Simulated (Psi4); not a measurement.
## Property calculation of AlN2H5S

The run: property calculation of AlN2H5S, SMILES [NH2][Al]([NH2])[SH]. Method and program: PBE0/def2-TZVPP, RKS, dispersion D4 (Psi4 1.11).

The geometry was optimised with PBE0/def2-TZVP.

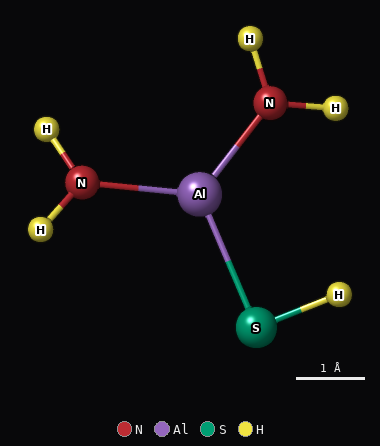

The structure as given in the input (ball-and-stick view, seen at a tilt). Sticks mark near contacts. Bond lengths as drawn: Al–N 1.76 to 1.77 Å, Al–S 2.19 Å, H–N 1.01 Å and H–S 1.34 Å.

### The input (job.inp)
```
memory 4.4 GB

molecule system {
  N     -0.218733     1.194696    -1.343095
  Al    -0.212514     0.069961     0.015228
  N      1.221744    -0.868781     0.436877
  S     -2.061370    -0.133324     1.172489
  H     -0.952308     1.860506    -1.519265
  H      0.487494     1.254890    -2.056968
  H      2.138073    -0.726561     0.045828
  H      1.232273    -1.644858     1.076651
  H     -1.428839    -0.704115     2.211745
  symmetry c1
}

set {
  basis                def2-TZVPP
  reference            rks
  scf_type             df
  dft_radial_points    99
  dft_spherical_points 590
}

e, wfn = energy('pbe0-d4', return_wfn=True)
oeprop(wfn, 'DIPOLE', 'MULLIKEN_CHARGES', 'LOWDIN_CHARGES', 'WIBERG_LOWDIN_INDICES', title='PBE0-D4')
```

Command:
```bash
psi4 job.inp job.out -n 2
```

### The program's output
```
Psi4 1.11 release

   => Loading Basis Set <=

    Name: DEF2-TZVPP
    Role: ORBITAL
    Keyword: BASIS

   => PBE0-D4(BJ,EEQ)ATM: Empirical Dispersion <=

        a1 =       0.400856
        a2 =       5.029288
       alp =      16.000000
        s6 =       1.000000
        s8 =       1.200655
        s9 =       1.000000
        ga =       3.000000
        gc =       2.000000
        wf =       6.000000

         ---------------------------------------------------------
                                   SCF
                              RKS Reference
                        2 Threads,   4196 MiB Core
         ---------------------------------------------------------

  ==> Geometry <==

    Molecular point group: c1
    Full point group: C1

    Geometry (in Angstrom), charge = 0, multiplicity = 1:

       Center              X                  Y                   Z               Mass
    ------------   -----------------  -----------------  -----------------  -----------------
         N            0.391130248904     1.170467479872    -1.614446514297    14.003074004430
         AL           0.397349248904     0.045732479872    -0.256123514297    26.981538530000
         N            1.831607248904    -0.893009520128     0.165525485703    14.003074004430
         S           -1.451506751096    -0.157552520128     0.901137485703    31.972071174400
         H           -0.342444751096     1.836277479872    -1.790616514297     1.007825032230
         H            1.097357248904     1.230661479872    -2.328319514297     1.007825032230
         H            2.747936248904    -0.750789520128    -0.225523514297     1.007825032230
         H            1.842136248904    -1.669086520128     0.805299485703     1.007825032230
         H           -0.818975751096    -0.728343520128     1.940393485703     1.007825032230

  Running in c1 symmetry.

  Rotational constants: A =      0.19638  B =      0.10152  C =      0.06707 [cm^-1]
  Rotational constants: A =   5887.21932  B =   3043.56805  C =   2010.60989 [MHz]
  Nuclear repulsion =  199.069735164840978

  Charge       = 0
  Multiplicity = 1
  Electrons    = 48
  Nalpha       = 24
  Nbeta        = 24

  ==> Algorithm <==

  SCF Algorithm Type is DF.
  DIIS enabled.
  MOM disabled.
  Fractional occupation disabled.
  Guess Type is SAD.
  Energy threshold   = 1.00e-06
  Density threshold  = 1.00e-06
  Integral threshold = 1.00e-12

  ==> Primary Basis <==

  Basis Set: DEF2-TZVPP
    Blend: DEF2-TZVPP
    Number of shells: 80
    Number of basis functions: 216
    Number of Cartesian functions: 243
    Spherical Harmonics?: true
    Max angular momentum: 3

  ==> DFT Potential <==

   => LibXC <=

    Version 7.1.2

   => Composite Functional: PBE0-D4BJEEQATM <=

    PBE0-d4bjeeqatm Hyb-GGA Exchange-Correlation Functional

    Deriv               =              1
    GGA                 =           TRUE
    Meta                =          FALSE

    Exchange Hybrid     =           TRUE
    MP2 Hybrid          =          FALSE

   => Exchange Functionals <=

    0.7500   Perdew, Burke & Ernzerhof

   => Exact (HF) Exchange <=

    0.2500               HF

   => Correlation Functionals <=

    1.0000   Perdew, Burke & Ernzerhof

   => LibXC Density Thresholds  <==

    XC_HYB_GGA_XC_PBEH:  1.00E-15

   => Molecular Quadrature <=

    Radial Scheme          =       TREUTLER
    Pruning Scheme         =           NONE
    Nuclear Scheme         =       TREUTLER

    Blocking Scheme        =         OCTREE
    BS radius alpha        =              1
    Pruning alpha          =              1
    Radial Points          =             99
    Spherical Points       =            590
    Total Points           =         499773
    Total Blocks           =           3596
    Max Points             =            256
    Max Functions          =            200
    Weights Tolerance      =       1.00E-15

   => Loading Basis Set <=

    Name: (DEF2-TZVPP AUX)
    Role: JKFIT
    Keyword: DF_BASIS_SCF

  ==> Integral Setup <==

  DFHelper Memory: AOs need 0.171 GiB; user supplied 1.123 GiB.
  SCF_SUBTYPE=INCORE selected. In-core MEM_DF algorithm will be used.
  Using in-core AOs.

  ==> MemDFJK: Density-Fitted J/K Matrices <==

    J tasked:                   Yes
    K tasked:                   Yes
    wK tasked:                   No
    Memory [MiB]:              1150
    Algorithm:                 Core
    Schwarz Cutoff:           1E-12
    Mask sparsity (%):       8.3891
    Fitting Condition:        1E-10

   => Auxiliary Basis Set <=

  Basis Set: (DEF2-TZVPP AUX)
    Blend: DEF2-UNIVERSAL-JKFIT
    Number of shells: 156
    Number of basis functions: 500
    Number of Cartesian functions: 596
    Spherical Harmonics?: true
    Max angular momentum: 4

  Cached 100.0% of DFT collocation blocks in 1.950 [GiB].

  Minimum eigenvalue in the overlap matrix is 9.7278340386E-04.
  Reciprocal condition number of the overlap matrix is 1.4688437100E-04.
    Using symmetric orthogonalization.

  ==> Pre-Iterations <==

  SCF Guess: Superposition of Atomic Densities via on-the-fly atomic UHF (no occupation information).

   -------------------------
    Irrep   Nso     Nmo
   -------------------------
     A        216     216
   -------------------------
    Total     216     216
   -------------------------

  ==> Iterations <==

                           Total Energy        Delta E     RMS |[F,P]|

   @DF-RKS iter SAD:  -752.15269173605395   -7.52153e+02   0.00000e+00
   @DF-RKS iter   1:  -752.33775092923020   -1.85059e-01   5.81921e-03 DIIS/ADIIS
   @DF-RKS iter   2:  -751.60807714034945    7.29674e-01   7.55996e-03 DIIS/ADIIS
   @DF-RKS iter   3:  -752.93998493044705   -1.33191e+00   8.82822e-04 DIIS/ADIIS
   @DF-RKS iter   4:  -752.95514668679596   -1.51618e-02   3.14955e-04 DIIS/ADIIS
   @DF-RKS iter   5:  -752.95709522963250   -1.94854e-03   5.63217e-05 DIIS
   @DF-RKS iter   6:  -752.95715526881872   -6.00392e-05   1.64925e-05 DIIS
   @DF-RKS iter   7:  -752.95716161445705   -6.34564e-06   2.94067e-06 DIIS
   @DF-RKS iter   8:  -752.95716177013503   -1.55678e-07   6.28585e-07 DIIS
  Energy and wave function converged.

  ==> Post-Iterations <==

   Electrons on quadrature grid:
      Ntotal   =   47.9999985168 ; deviation = -1.483e-06

    Orbital Energies [Eh]
    ---------------------

    Doubly Occupied:

       1A    -89.000507     2A    -56.130632     3A    -14.348940
       4A    -14.347035     5A     -7.981883     6A     -5.917787
       7A     -5.914139     8A     -5.911560     9A     -4.162923
      10A     -2.696102    11A     -2.692087    12A     -2.690323
      13A     -0.851235    14A     -0.842079    15A     -0.726153
      16A     -0.493374    17A     -0.485016    18A     -0.460845
      19A     -0.410788    20A     -0.392043    21A     -0.319608
      22A     -0.291729    23A     -0.263686    24A     -0.262154

    Virtual:

      25A      0.000231    26A      0.029364    27A      0.036570
      28A      0.050058    29A      0.065338    30A      0.102571
      31A      0.116693    32A      0.122336    33A      0.136358
      34A      0.163658    35A      0.186274    36A      0.189486
      37A      0.197736    38A      0.217991    39A      0.240298
      40A      0.248395    41A      0.267531    42A      0.312048
      43A      0.320004    44A      0.364810    45A      0.369348
      46A      0.398173    47A      0.407102    48A      0.447997
      49A      0.450828    50A      0.452964    51A      0.454515
      52A      0.462119    53A      0.479627    54A      0.493895
      55A      0.512144    56A      0.523438    57A      0.539872
      58A      0.564377    59A      0.578737    60A      0.594577
      61A      0.628738    62A      0.659971    63A      0.678334
      64A      0.738179    65A      0.744429    66A      0.756665
      67A      0.776151    68A      0.792128    69A      0.801785
      70A      0.814891    71A      0.840185    72A      0.845224
      73A      0.876598    74A      0.895544    75A      0.927191
      76A      0.948913    77A      0.989066    78A      1.018652
      79A      1.042582    80A      1.050762    81A      1.074594
      82A      1.076785    83A      1.128934    84A      1.163280
      85A      1.182617    86A      1.203996    87A      1.264713
      88A      1.266796    89A      1.303251    90A      1.330107
      91A      1.336641    92A      1.452589    93A      1.505107
      94A      1.520122    95A      1.540104    96A      1.552031
      97A      1.566063    98A      1.577451    99A      1.605349
     100A      1.620425   101A      1.624066   102A      1.645157
     103A      1.686834   104A      1.707264   105A      1.757835
     106A      1.772279   107A      1.800807   108A      1.819093
     109A      1.843947   110A      1.852250   111A      1.896529
     112A      1.936136   113A      1.972031   114A      2.110033
     115A      2.123772   116A      2.180545   117A      2.207059
     118A      2.231919   119A      2.254603   120A      2.281120
     121A      2.428939   122A      2.451701   123A      2.486613
     124A      2.585374   125A      2.637728   126A      2.684793
     127A      2.700357   128A      2.840201   129A      2.949881
     130A      3.011394   131A      3.020063   132A      3.042555
     133A      3.058372   134A      3.071827   135A      3.178178
     136A      3.202565   137A      3.260512   138A      3.283245
     139A      3.289316   140A      3.315911   141A      3.331226
     142A      3.339778   143A      3.347857   144A      3.355155
     145A      3.367259   146A      3.389584   147A      3.484687
     148A      3.526328   149A      3.567269   150A      3.648782
     151A      3.676561   152A      3.720959   153A      3.751514
     154A      3.786655   155A      3.791662   156A      3.840468
     157A      3.859273   158A      3.903972   159A      3.913384
     160A      3.929781   161A      3.949563   162A      3.954918
     163A      3.975254   164A      3.999998   165A      4.021222
     166A      4.064020   167A      4.187055   168A      4.227264
     169A      4.256621   170A      4.275637   171A      4.308828
     172A      4.335032   173A      4.496296   174A      4.506109
     175A      4.546519   176A      4.553860   177A      4.581275
     178A      4.587301   179A      4.616141   180A      4.722442
     181A      4.753858   182A      4.825340   183A      4.849188
     184A      4.981511   185A      4.982535   186A      5.442834
     187A      5.452588   188A      5.520375   189A      5.528785
     190A      5.595605   191A      5.601384   192A      5.706771
     193A      5.720484   194A      5.739115   195A      5.741490
     196A      6.110741   197A      6.165658   198A      6.485863
     199A      6.491887   200A      6.554891   201A      6.626226
     202A      6.819727   203A      6.826655   204A      6.842109
     205A      6.924250   206A      7.286850   207A      8.542290
     208A      8.926880   209A      9.263468   210A      9.284874
     211A      9.370146   212A      9.751532   213A      9.889939
     214A     19.867564   215A     32.577830   216A     32.679760

    Final Occupation by Irrep:
              A
    DOCC [    24 ]
    NA   [    24 ]
    NB   [    24 ]

  @DF-RKS Final Energy:  -752.95716177013503

   => Energetics <=

    Nuclear Repulsion Energy =            199.0697351648409779
    One-Electron Energy =               -1436.7739576664598644
    Two-Electron Energy =                 529.9842163573390508
    DFT Exchange-Correlation Energy =     -45.2316025905263217
    Empirical Dispersion Energy =          -0.0055530353288504
    VV10 Nonlocal Energy =                  0.0000000000000000
    Total Energy =                       -752.9571617701350306

Computation Completed

Properties will be evaluated at   0.000000,   0.000000,   0.000000 [a0]

Properties computed using the SCF density matrix

 Multipole Moments:

 ------------------------------------------------------------------------------------
     Multipole            Electronic (a.u.)      Nuclear  (a.u.)        Total (a.u.)
 ------------------------------------------------------------------------------------

 L = 1.  Multiply by 2.5417464519 to convert [e a0] to [Debye]
 Dipole X            :         -3.0307120            3.8297264            0.7990145
 Dipole Y            :          0.0688538           -0.1235748           -0.0547210
 Dipole Z            :          0.9971096           -1.2332725           -0.2361629
 Magnitude           :                                                    0.8349799

 ------------------------------------------------------------------------------------

	total time  =         22 seconds =       0.37 minutes

Properties will be evaluated at   0.000000,   0.000000,   0.000000 [a0]

Properties computed using the PBE0-D4 density matrix

 Multipole Moments:

 ------------------------------------------------------------------------------------
     Multipole            Electronic (a.u.)      Nuclear  (a.u.)        Total (a.u.)
 ------------------------------------------------------------------------------------

 L = 1.  Multiply by 2.5417464519 to convert [e a0] to [Debye]
 Dipole X            :         -3.0307120            3.8297264            0.7990145
 Dipole Y            :          0.0688538           -0.1235748           -0.0547210
 Dipole Z            :          0.9971096           -1.2332725           -0.2361629
 Magnitude           :                                                    0.8349799

 ------------------------------------------------------------------------------------
  Mulliken Charges: (a.u.)
   Center  Symbol    Alpha    Beta     Spin     Total
       1     N     3.73494  3.73494  0.00000 -0.46989
       2    AL     6.22289  6.22289  0.00000  0.55422
       3     N     3.73069  3.73069  0.00000 -0.46138
       4     S     8.16117  8.16117  0.00000 -0.32233
       5     H     0.42228  0.42228  0.00000  0.15544
       6     H     0.42694  0.42694  0.00000  0.14613
       7     H     0.42572  0.42572  0.00000  0.14856
       8     H     0.42592  0.42592  0.00000  0.14816
       9     H     0.44946  0.44946  0.00000  0.10109

   Total alpha = 24.00000, Total beta = 24.00000, Total charge = -0.00000

  Lowdin Charges: (a.u.)
   Center  Symbol    Alpha    Beta     Spin     Total
       1     N     3.43315  3.43315  0.00000  0.13371
       2    AL     6.63776  6.63776  0.00000 -0.27551
       3     N     3.43347  3.43347  0.00000  0.13307
       4     S     7.82289  7.82289  0.00000  0.35422
       5     H     0.52603  0.52603  0.00000 -0.05206
       6     H     0.52774  0.52774  0.00000 -0.05548
       7     H     0.52704  0.52704  0.00000 -0.05408
       8     H     0.52747  0.52747  0.00000 -0.05494
       9     H     0.56446  0.56446  0.00000 -0.12892

  Total alpha = 24.00000, Total beta = 24.00000, Total charge = -0.00000

  Wiberg Bond Indices using Orthogonal Lowdin Orbitals:

  Irrep: 1 Size: 9 x 9

                 1                   2                   3                   4                   5

    1     0.00000000000000     1.39787837171592     0.04677394085301     0.04819692701089     1.14734875274149
    2     1.39787837171592     0.00000000000000     1.39353450026677     1.66295841907774     0.17841734174608
    3     0.04677394085301     1.39353450026677     0.00000000000000     0.04708290232994     0.00445421901445
    4     0.04819692701089     1.66295841907774     0.04708290232994     0.00000000000000     0.00537989175937
    5     1.14734875274149     0.17841734174608     0.00445421901445     0.00537989175937     0.00000000000000
    6     1.15127428128167     0.17582430675289     0.00383969045215     0.00650011478115     0.13384680427572
    7     0.00386911886639     0.17611409725035     1.14960924234737     0.00720335679976     0.00042232096713
    8     0.00452356057974     0.17715963716197     1.15060389356959     0.00561778166668     0.00096086992468
    9     0.00372222090930     0.19039634997722     0.00430410687709     1.20525302568322     0.00040746573096

                 6                   7                   8                   9

    1     1.15127428128167     0.00386911886639     0.00452356057974     0.00372222090930
    2     0.17582430675289     0.17611409725035     0.17715963716197     0.19039634997722
    3     0.00383969045215     1.14960924234737     1.15060389356959     0.00430410687709
    4     0.00650011478115     0.00720335679976     0.00561778166668     1.20525302568322
    5     0.13384680427572     0.00042232096713     0.00096086992468     0.00040746573096
    6     0.00000000000000     0.00048128405172     0.00042587372598     0.00093879270423
    7     0.00048128405172     0.00000000000000     0.13404768639186     0.00058775658822
    8     0.00042587372598     0.13404768639186     0.00000000000000     0.00086569491957
    9     0.00093879270423     0.00058775658822     0.00086569491957     0.00000000000000

  Atomic Valences:

 #  #
 Irrep: 1
      1:    3.803587173958398
      2:    5.352283023948943
      3:    3.800202495710372
      4:    2.988192419108745
      5:    1.471237666159888
      6:    1.473131148025499
      7:    1.472334863262790
      8:    1.474204997940074
      9:    1.406475413389811

    Psi4 run time: 0:00:22.05
```

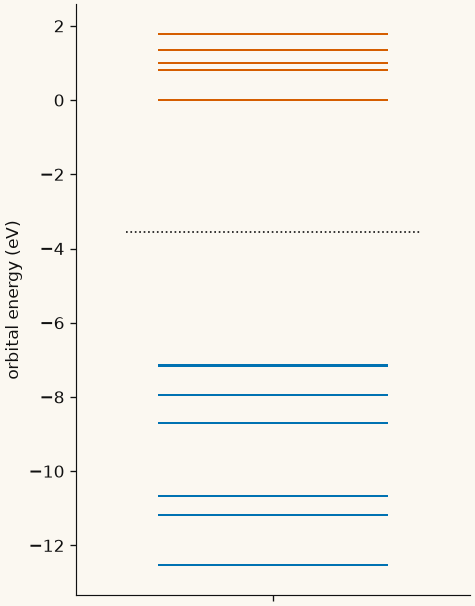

Orbital energies near the frontier; the dotted line parts filled from empty levels, and levels within 0.02 eV of each other stand side by side. Highest filled −7.13 eV, lowest empty 0.01 eV, 7.14 eV apart.

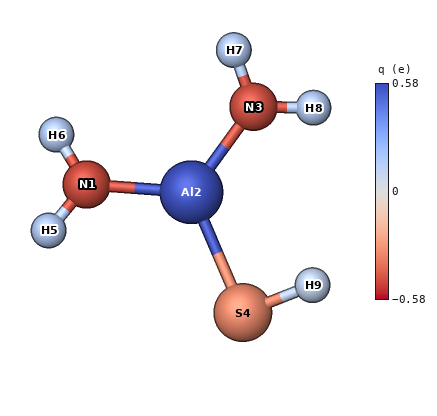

Mulliken charges, as the colour of each atom (ball-and-stick view, seen on its broad side; atoms are numbered from 1 in the order of the input). By element: N −0.47 to −0.46, Al +0.55, S −0.32 and H +0.10 to +0.16 e.

### Summary

| quantity | value |
| --- | --- |
| outcome | converged |
| total energy | −752.957162 hartree |
| dispersion energy | −0.005553 hartree |
| basis functions | 216 |
| HOMO | −7.13 eV |
| LUMO | 0.01 eV |
| dipole moment | 2.12 D |
| hardware | 2 threads of AMD EPYC (Zen 3), 176 GiB of memory available, shared host |
| wall time | 25 s (CPU time 73 s) |
| peak memory | 2.4 GiB |
